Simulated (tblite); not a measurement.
**C6H9GaSi: geometry relaxation (part 1 of 3)**

- system: C6H9GaSi, SMILES [SiH3]C#[C][Ga]1[CH2]C=C[CH2]1
- method: GFN2-xTB geometry optimisation, gas phase (tblite 0.8.0)

It belongs to a series of runs on one base structure; here: C replaced by Si.

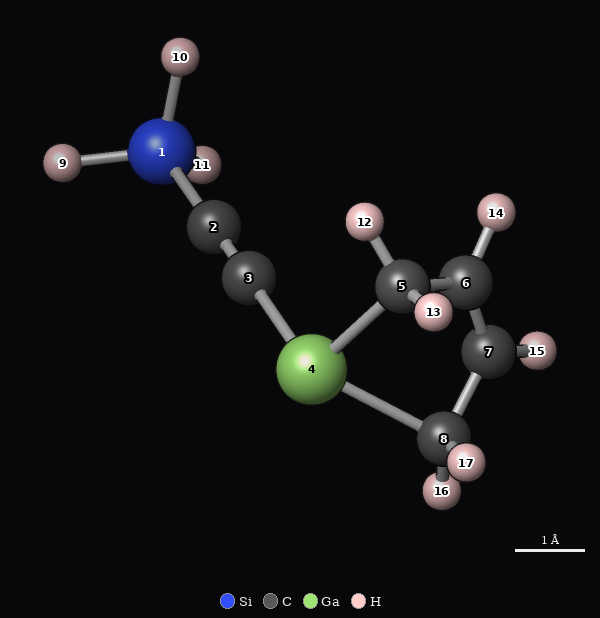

*The structure as given in the input (ball-and-stick view, seen at a tilt; atoms are numbered from 1 in the order of the input). Sticks mark near contacts.*

Bond lengths as drawn: C–C 1.20 to 1.48 Å, C–Ga 2.08 to 2.22 Å, C–H 1.08 to 1.15 Å, C–Si 1.82 Å and H–Si 1.46 to 1.48 Å.

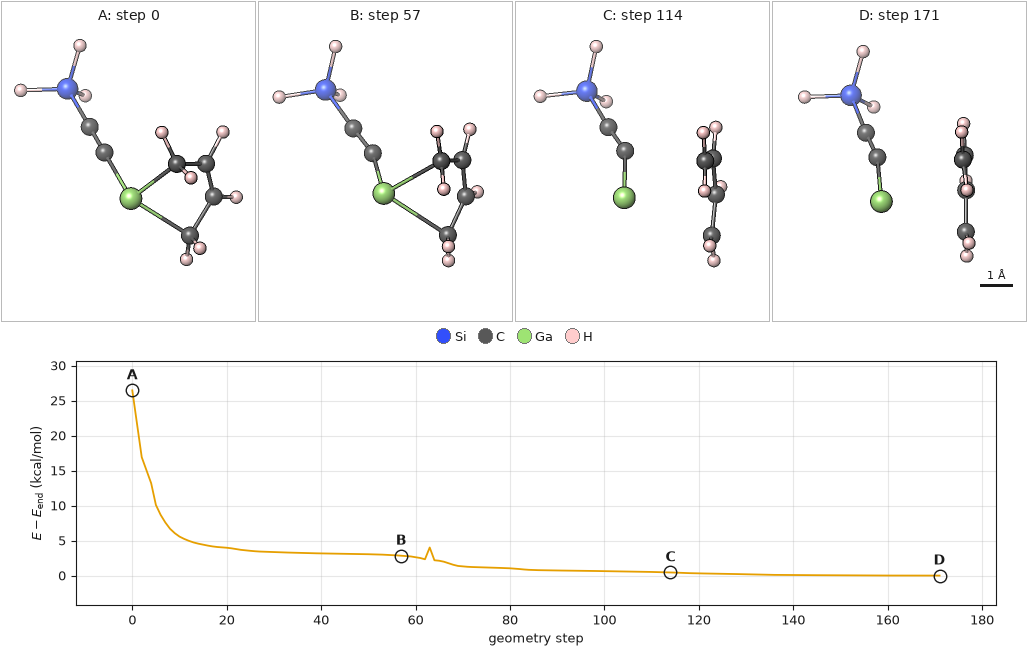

*Frames of the relaxation (ball-and-stick view, seen at a tilt) above the curves, on which the letters mark them (steps are counted from 0).*

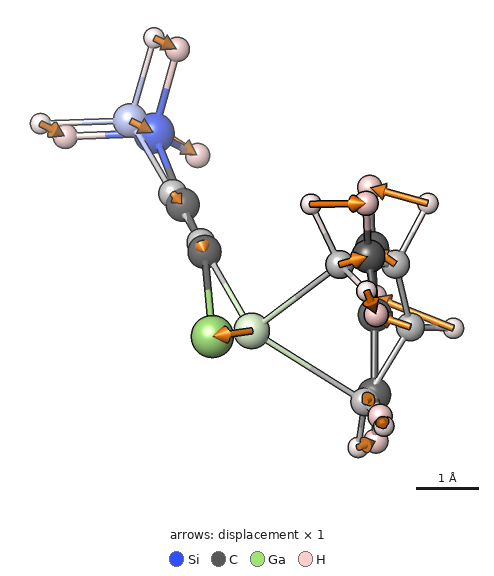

*Start (faint) and end (solid) with the displacements as orange arrows, at true length (ball-and-stick view, seen at a tilt). The two geometries are laid on each other by the best rigid fit.*

After 171 geometry steps the energy has fallen by 26.5 kcal/mol. Largest force component: 5.2 eV/Å at the start, 0.009 eV/Å at the end. The largest move after the best rigid fit is that of H15, 1.43 Å. By element the largest moves are H 1.43 Å, Ga 0.76 Å, C 0.64 Å, Si 0.44 Å. Distances before and after: Ga4–C5 2.078 → 3.004 Å, Ga4–C8 2.218 → 3.002 Å, C6–C7 1.279 → 1.447 Å, C7–C8 1.483 → 1.340 Å. Bonds break: Ga4–C5 (2.08 → 3.00 Å), Ga4–C8 (2.22 → 3.00 Å). Among the angles that change: C2–C3–Ga4 178.4° → 166.6°, C6–C7–C8 114.5° → 125.4°, C6–C7–H15 125.1° → 115.4°. (Atoms are counted from 1 in the order of the input.)

The input that produced these results follows, with the program's output.

**The input**
```
{"job": {"kind": "relax", "xc": "GFN2-xTB", "basis": "xTB"}, "charge": 0, "multiplicity": 1}
Si     4.120400    -0.175400     0.531000
C      2.421400    -0.170900    -0.131200
C      1.304500    -0.199200    -0.559500
Ga    -0.741800    -0.196200    -1.368600
C     -1.678100     1.380500    -0.390400
C     -1.751700     0.663100     0.856100
C     -2.097600    -0.564000     0.952600
C     -2.421800    -1.215300    -0.340000
H      5.136600    -0.336700    -0.511700
H      4.359500     1.103400     1.203300
H      4.290700    -1.233300     1.544900
H     -0.947100     2.220100    -0.405000
H     -2.676300     1.739700    -0.761100
H     -1.466600     1.230600     1.817900
H     -2.170900    -1.133000     1.899600
H     -2.353100    -2.297900    -0.341600
H     -3.335100    -0.803300    -0.812900
```

The first line tells a small driver script what to run in tblite; the rest is the geometry in Å.

Command:
```bash
OMP_NUM_THREADS=1 python <driver script> task.json out
```

**Log**
```
step      E/eV     max force
  0    -549.07904    5.789
  1    -549.28691    4.584
  2    -549.49283    2.295
  3    -549.57345    2.115
  4    -549.65431    0.722
  5    -549.78863    0.717
  6    -549.84992    0.801
  7    -549.89733    0.455
  8    -549.93634    0.344
  9    -549.96353    0.413
 10    -549.98463    0.394
 11    -549.99910    0.389
 12    -550.01111    0.299
 13    -550.02108    0.253
 14    -550.02856    0.199
 15    -550.03478    0.168
 16    -550.04046    0.186
 17    -550.04547    0.188
 18    -550.04909    0.145
 19    -550.05141    0.122
 20    -550.05368    0.134
 21    -550.05722    0.197
 22    -550.06199    0.197
 23    -550.06668    0.156
 24    -550.07003    0.138
 25    -550.07277    0.146
 26    -550.07538    0.155
 27    -550.07729    0.107
 28    -550.07841    0.074
 29    -550.07923    0.073
 30    -550.08015    0.082
 31    -550.08132    0.085
 32    -550.08252    0.087
 33    -550.08353    0.085
 34    -550.08439    0.066
 35    -550.08521    0.067
 36    -550.08595    0.070
 37    -550.08664    0.078
 38    -550.08737    0.070
 39    -550.08817    0.083
 40    -550.08886    0.061
 41    -550.08936    0.050
 42    -550.08975    0.043
 43    -550.09019    0.052
 44    -550.09069    0.049
 45    -550.09115    0.046
 46    -550.09153    0.051
 47    -550.09193    0.050
 48    -550.09246    0.062
 49    -550.09314    0.071
 50    -550.09387    0.076
 51    -550.09459    0.072
 52    -550.09537    0.077
 53    -550.09641    0.081
 54    -550.09781    0.092
 55    -550.09941    0.113
 56    -550.10105    0.117
 57    -550.10318    0.131
 58    -550.10595    0.178
 59    -550.10758    0.201
 60    -550.11252    0.292
 61    -550.11722    0.138
 62    -550.12503    0.313
 63    -550.05200    0.974
 64    -550.13119    0.341
 65    -550.13412    0.409
 66    -550.14014    0.247
 67    -550.14960    0.228
 68    -550.15926    0.258
 69    -550.16642    0.211
 70    -550.16928    0.159
 71    -550.17161    0.136
 72    -550.17314    0.095
 73    -550.17397    0.101
 74    -550.17482    0.107
 75    -550.17565    0.131
 76    -550.17668    0.130
 77    -550.17771    0.105
 78    -550.17870    0.112
 79    -550.17970    0.108
 80    -550.18101    0.172
 81    -550.18290    0.193
 82    -550.18547    0.149
 83    -550.18829    0.160
 84    -550.19041    0.126
 85    -550.19166    0.088
 86    -550.19249    0.063
 87    -550.19307    0.070
 88    -550.19359    0.071
 89    -550.19413    0.062
 90    -550.19459    0.049
 91    -550.19491    0.040
 92    -550.19520    0.043
 93    -550.19558    0.053
 94    -550.19608    0.063
 95    -550.19658    0.059
 96    -550.19696    0.037
 97    -550.19727    0.042
 98    -550.19761    0.048
 99    -550.19807    0.050
100    -550.19856    0.049
101    -550.19899    0.044
102    -550.19938    0.059
103    -550.19990    0.072
104    -550.20059    0.066
105    -550.20130    0.055
106    -550.20181    0.044
107    -550.20213    0.056
108    -550.20245    0.069
109    -550.20293    0.068
110    -550.20359    0.063
111    -550.20429    0.067
112    -550.20492    0.050
113    -550.20556    0.061
114    -550.20636    0.091
115    -550.20760    0.091
116    -550.20894    0.120
117    -550.21010    0.101
118    -550.21099    0.083
119    -550.21187    0.063
120    -550.21247    0.064
121    -550.21295    0.074
122    -550.21341    0.091
123    -550.21400    0.072
124    -550.21464    0.064
125    -550.21507    0.052
126    -550.21546    0.101
127    -550.21588    0.090
128    -550.21667    0.075
129    -550.21735    0.079
130    -550.21824    0.069
131    -550.21900    0.093
132    -550.21967    0.078
133    -550.22034    0.066
134    -550.22097    0.062
135    -550.22145    0.059
136    -550.22179    0.038
137    -550.22207    0.041
138    -550.22236    0.043
139    -550.22271    0.048
140    -550.22307    0.049
141    -550.22329    0.053
142    -550.22339    0.028
143    -550.22347    0.026
144    -550.22355    0.027
145    -550.22365    0.031
146    -550.22383    0.030
147    -550.22401    0.032
148    -550.22417    0.027
149    -550.22434    0.033
150    -550.22458    0.048
151    -550.22493    0.060
152    -550.22529    0.052
153    -550.22553    0.028
154    -550.22563    0.016
155    -550.22567    0.015
156    -550.22570    0.018
157    -550.22573    0.012
158    -550.22576    0.013
159    -550.22579    0.011
160    -550.22581    0.014
161    -550.22583    0.014
162    -550.22584    0.012
163    -550.22585    0.011
164    -550.22587    0.012
165    -550.22590    0.019
166    -550.22594    0.026
167    -550.22599    0.023
168    -550.22604    0.016
169    -550.22608    0.014
170    -550.22610    0.010
171    -550.22611    0.011
```

**Trajectory as extended XYZ (Å, eV, eV/Å), 28 of the 172 frames kept, from step=0 to step=171**
```
17
Properties=species:S:1:pos:R:3:forces:R:3 step=0 energy=-549.07904
Si    4.1204   -0.1754    0.5310    0.7580   0.0180   0.5700
C     2.4214   -0.1709   -0.1312    1.2970  -0.0610   0.4120
C     1.3045   -0.1992   -0.5595   -2.9490  -0.1910  -1.3540
Ga   -0.7418   -0.1962   -1.3686    0.4880  -0.3130   0.9620
C    -1.6781    1.3805   -0.3904    0.0230   1.7310  -0.8320
C    -1.7517    0.6631    0.8561    1.5260   5.1530   2.1530
C    -2.0976   -0.5640    0.9526   -1.7730  -4.7000  -0.7180
C    -2.4218   -1.2153   -0.3400    0.4130  -0.4180   0.3440
H     5.1366   -0.3367   -0.5117   -0.0800  -0.0540  -0.1220
H     4.3595    1.1034    1.2033   -0.0220   0.1230   0.0100
H     4.2907   -1.2333    1.5449   -0.0960   0.0080  -0.1500
H    -0.9471    2.2201   -0.4050   -0.7010  -0.0250   0.5030
H    -2.6763    1.7397   -0.7611    0.8550  -0.5010   0.0230
H    -1.4666    1.2306    1.8179   -0.0920  -0.6840  -1.3360
H    -2.1709   -1.1330    1.8996    0.3050   0.3440  -0.6940
H    -2.3531   -2.2979   -0.3416   -0.5380  -0.1530   0.2070
H    -3.3351   -0.8033   -0.8129    0.5870  -0.2750   0.0240
17
Properties=species:S:1:pos:R:3:forces:R:3 step=6 energy=-549.84992
Si    4.1133   -0.1641    0.5450   -0.2500   0.0170  -0.1570
C     2.3677   -0.1922   -0.1653    0.5200  -0.0340   0.1910
C     1.2341   -0.2295   -0.6139    0.2170  -0.1900   0.0830
Ga   -0.6895   -0.2273   -1.2205   -0.2900   0.0580   0.0280
C    -1.6540    1.4630   -0.3529    0.0690   0.1780  -0.2740
C    -1.7689    0.7494    0.8904   -0.1990  -0.7750  -0.0420
C    -2.1451   -0.5719    0.9037    0.3140   0.6380  -0.0930
C    -2.3844   -1.2673   -0.3342   -0.0330  -0.0830  -0.0440
H     5.1196   -0.3451   -0.5266   -0.2630   0.0220   0.1120
H     4.3579    1.1309    1.2100   -0.1080  -0.1290  -0.1010
H     4.2773   -1.2474    1.5360   -0.1220   0.1150  -0.1550
H    -1.0004    2.3339   -0.3316   -0.2840   0.2520   0.2740
H    -2.6169    1.6847   -0.8143    0.1200  -0.1250  -0.3050
H    -1.4180    1.2153    1.7901    0.1660   0.0530   0.3560
H    -2.1167   -1.1232    1.8219    0.1390  -0.1790   0.3570
H    -2.4418   -2.3579   -0.3017   -0.0840   0.1850   0.2490
H    -3.2413   -0.8393   -0.8526    0.0870  -0.0030  -0.4790
17
Properties=species:S:1:pos:R:3:forces:R:3 step=13 energy=-550.02108
Si    4.1028   -0.1562    0.5425   -0.1280  -0.0170  -0.1080
C     2.3891   -0.2158   -0.1654    0.1030  -0.0260   0.0580
C     1.2581   -0.3196   -0.6052    0.0190  -0.1110   0.0640
Ga   -0.6721   -0.2181   -1.1805    0.0800  -0.0010  -0.1650
C    -1.6465    1.4961   -0.3286   -0.0310   0.0820  -0.0230
C    -1.7564    0.7546    0.8965   -0.2120  -0.1320   0.0230
C    -2.1249   -0.5621    0.9034   -0.0980   0.2210  -0.0750
C    -2.3896   -1.2564   -0.3239    0.0670  -0.0750  -0.0180
H     5.0620   -0.3451   -0.5441    0.0560   0.0050  -0.0750
H     4.3191    1.1338    1.1938   -0.0090   0.0810   0.0310
H     4.2291   -1.2431    1.5098    0.0040  -0.0750   0.0880
H    -1.1286    2.4458   -0.2237   -0.0350   0.0620   0.0160
H    -2.5534    1.6236   -0.9245   -0.0250  -0.1720   0.0370
H    -1.3876    1.1906    1.8116    0.1060   0.0920   0.1020
H    -2.0531   -1.1255    1.8259    0.0440  -0.0190  -0.0410
H    -2.4934   -2.3325   -0.2130    0.0100  -0.0210  -0.0570
H    -3.1617   -0.8581   -0.9912    0.0480   0.1070   0.1420
17
Properties=species:S:1:pos:R:3:forces:R:3 step=19 energy=-550.05141
Si    4.1133   -0.1611    0.5397   -0.0370  -0.0070  -0.0100
C     2.4040   -0.2358   -0.1548   -0.0400  -0.0580  -0.0100
C     1.2711   -0.3929   -0.5751   -0.0490  -0.0210  -0.0170
Ga   -0.6376   -0.2063   -1.2418    0.0520   0.0040   0.1100
C    -1.6664    1.5123   -0.3033   -0.0590   0.0190   0.0200
C    -1.7810    0.7748    0.9082    0.0680  -0.0370  -0.0250
C    -2.1407   -0.5494    0.9009    0.0920  -0.0290   0.0040
C    -2.3831   -1.2452   -0.3160   -0.0520   0.0390   0.0240
H     5.0590   -0.3400   -0.5659    0.0430   0.0030   0.0300
H     4.3002    1.1403    1.1873    0.0370   0.0070   0.0050
H     4.2177   -1.2477    1.5178    0.0780   0.0000   0.0180
H    -1.1925    2.4841   -0.1990   -0.0780   0.0250  -0.0640
H    -2.5490    1.5496   -0.9435   -0.0270  -0.0280   0.0030
H    -1.3714    1.1959    1.8191   -0.0320   0.0020  -0.0250
H    -2.0265   -1.1236    1.8116    0.0220  -0.0050   0.0180
H    -2.4923   -2.3221   -0.2142   -0.0030   0.0470  -0.0730
H    -3.1318   -0.8209   -0.9877   -0.0150   0.0390  -0.0050
17
Properties=species:S:1:pos:R:3:forces:R:3 step=25 energy=-550.07277
Si    4.1136   -0.1716    0.5373    0.1270  -0.0120   0.0710
C     2.4041   -0.2949   -0.1449    0.0060  -0.0200   0.0100
C     1.2679   -0.4759   -0.5469    0.0020   0.0260   0.0260
Ga   -0.6101   -0.1883   -1.2397   -0.1010   0.0120  -0.0030
C    -1.7141    1.5295   -0.2888    0.0570  -0.1020  -0.0230
C    -1.7714    0.7829    0.9121    0.0040   0.0960   0.0380
C    -2.1081   -0.5518    0.9038   -0.0410  -0.0380   0.0140
C    -2.3916   -1.2149   -0.3140    0.0730   0.0350  -0.0550
H     5.0804   -0.3318   -0.5550   -0.0120  -0.0110   0.0100
H     4.3050    1.1368    1.1767   -0.0320  -0.0230  -0.0220
H     4.2661   -1.2418    1.5310    0.0380   0.0190  -0.0160
H    -1.3057    2.5338   -0.2222   -0.0860  -0.0520   0.0110
H    -2.5761    1.4613   -0.9520   -0.0440   0.0600   0.0020
H    -1.3663    1.2112    1.8209    0.0160   0.0010  -0.0260
H    -1.9803   -1.1318    1.8110    0.0670   0.0090  -0.0700
H    -2.4980   -2.2934   -0.2702   -0.0600   0.0070   0.0310
H    -3.1224   -0.7474   -0.9757   -0.0130  -0.0070   0.0020
```

Time and hardware: the GFN2-xTB geometry optimisation behind this (17 atoms in its input) took 2.5 s of wall time on one thread of Arm Neoverse N1, with a peak memory of 0.18 GiB. The host was shared, so the time is rough.
